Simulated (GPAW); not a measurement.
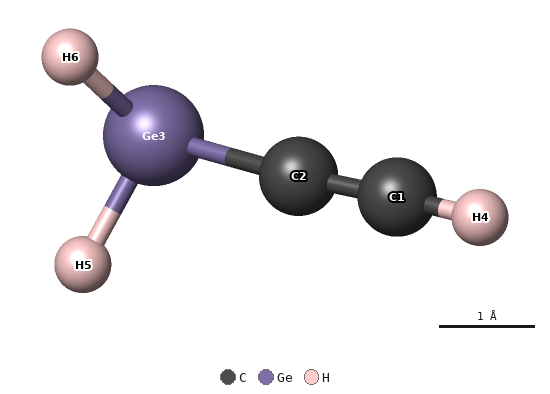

*The structure as given in the input (ball-and-stick view, seen at a tilt; atoms are numbered from 1 in the order of the input). Sticks mark near contacts.*

Bond lengths as drawn: C–C 1.21 Å, C–Ge 1.91 Å, C–H 1.05 Å and Ge–H 1.55 Å.

# C₂H₃Ge: atomisation calculation

C₂H₃Ge, multiplicity 2, SMILES C#[C][GeH2], computed with PBE/plane waves, UKS, scalar-relativistic datasets (GPAW 26.7.0).

The geometry comes from this level: GFN2-xTB.

**Input (run.py)**
```python
from ase import Atoms
from gpaw import GPAW, PW

# Structure
molecule = Atoms(["C", "C", "Ge", "H", "H", "H"],
    positions=[[ -0.590780,  -1.628710,  -0.117990],
               [ -0.063930,  -0.549080,  -0.003790],
               [  0.950050,   1.056040,   0.225510],
               [ -1.106830,  -2.540660,  -0.231450],
               [  0.715780,   1.803580,  -1.113050],
               [  0.095710,   1.858820,   1.240770]])
molecule.center(vacuum=4.5)
molecule.set_initial_magnetic_moments([0.333333, 0.333333, 0.333333, 0.0, 0.0, 0.0])

# Calculator
calc = GPAW(mode=PW(400),
            xc="PBE",
            occupations={"name": "fermi-dirac", "width": 0.01, "fixmagmom": True},
            maxiter=100,
            symmetry="off",
            txt="mol.txt")
molecule.calc = calc

e = molecule.get_potential_energy()
e_mol = {"PBE": e}

# Spin-polarised atoms
e_atom = {}
for symbol in sorted(set(molecule.symbols)):
    atom = Atoms(symbol, cell=molecule.cell, pbc=molecule.pbc)
    atom.center()
    atom.calc = GPAW(mode={"name": "pw", "ecut": 400},
                     maxiter=150,
                     hund=True,
                     xc="PBE",
                     symmetry="off",
                     txt=f'{symbol}_atom.txt')
    e = atom.get_potential_energy()
    e_atom[symbol] = {"PBE": e}

atomisation = {xc: sum(e_atom[x][xc] for x in molecule.symbols) - e_mol[xc] for xc in e_mol}
for xc, de in atomisation.items():
    print(f'{xc:32} {de:9.3f} eV')
```

Machine: 1 thread of Arm Neoverse V1, 24 GiB of memory available, shared host.

Command:
```bash
python run.py > run.log
```

**The program's output**
```
PBE                                 21.755 eV
```

**Summary**

```json
{"quantity": "outcome", "value": "converged"}
{"quantity": "energy relative to the program's reference atoms", "value": "−28.4138 eV"}
{"quantity": "atomisation energy", "value": "21.755 eV"}
{"quantity": "dipole moment", "value": "0.35 D"}
{"quantity": "wall time", "value": "49 s"}
{"quantity": "peak memory", "value": "1 GiB"}
```
